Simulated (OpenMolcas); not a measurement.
A ladder of methods for AlNH2Cl (SMILES [NH2][Al][Cl])

The species is AlNH2Cl (5 atoms), meant as a doublet with charge 0. As SMILES, `[NH2][Al][Cl]`. Geometry: relaxed at PBE0-D4/def2-TZVP. This is one conformer, not always the lowest.

```csv
atom,x (Å),y (Å),z (Å)
N,-0.5494,0.4617,-0.2320
Al,0.4026,-0.2916,1.0491
Cl,1.9070,-1.6497,0.4408
H,-1.2936,1.1233,-0.0835
H,-0.4166,0.2827,-1.2159
```

Quantity: the dipole moment, in D. The values are calculated.

```json
{"level": "UHF/aug-cc-pVDZ", "kind": "Hartree–Fock", "program": "OpenMolcas", "value (D)": "2.40", "CPU time": "8.9 s"}
{"level": "U-revPBE/aug-cc-pVDZ", "kind": "GGA", "program": "OpenMolcas", "value (D)": "2.25", "CPU time": "35 s"}
{"level": "UPBE/aug-cc-pVDZ", "kind": "GGA", "program": "OpenMolcas", "value (D)": "2.26", "CPU time": "34 s"}
{"level": "U-r2SCAN/aug-cc-pVDZ", "kind": "meta-GGA", "program": "OpenMolcas", "value (D)": "2.32", "CPU time": "39 s"}
{"level": "UM06-L/aug-cc-pVDZ", "kind": "meta-GGA", "program": "OpenMolcas", "value (D)": "2.37", "CPU time": "42 s"}
{"level": "UTPSS/aug-cc-pVDZ", "kind": "meta-GGA", "program": "OpenMolcas", "value (D)": "2.28", "CPU time": "45 s"}
{"level": "UBHLYP/aug-cc-pVDZ", "kind": "global hybrid", "program": "OpenMolcas", "value (D)": "2.37", "CPU time": "32 s"}
{"level": "UPBE0/aug-cc-pVDZ", "kind": "global hybrid", "program": "OpenMolcas", "value (D)": "2.32", "CPU time": "30 s"}
```

The values span 2.25 to 2.40 D. CPU times are rough (shared hosts): they show what a rung costs within a factor of a few.

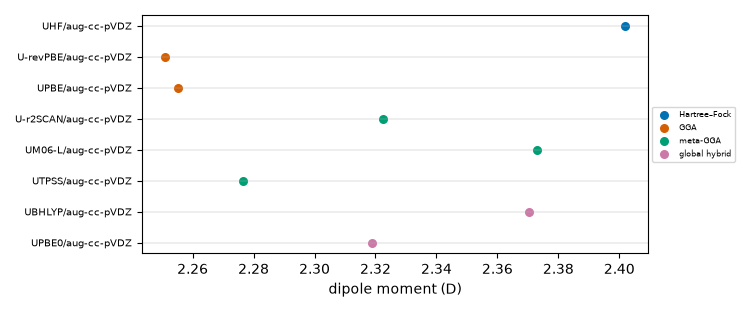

The values of the table, level by level.

Hardware used for the timed runs behind this: one thread of Intel Xeon 6975P-C (Granite Rapids). The machines were shared with other jobs.
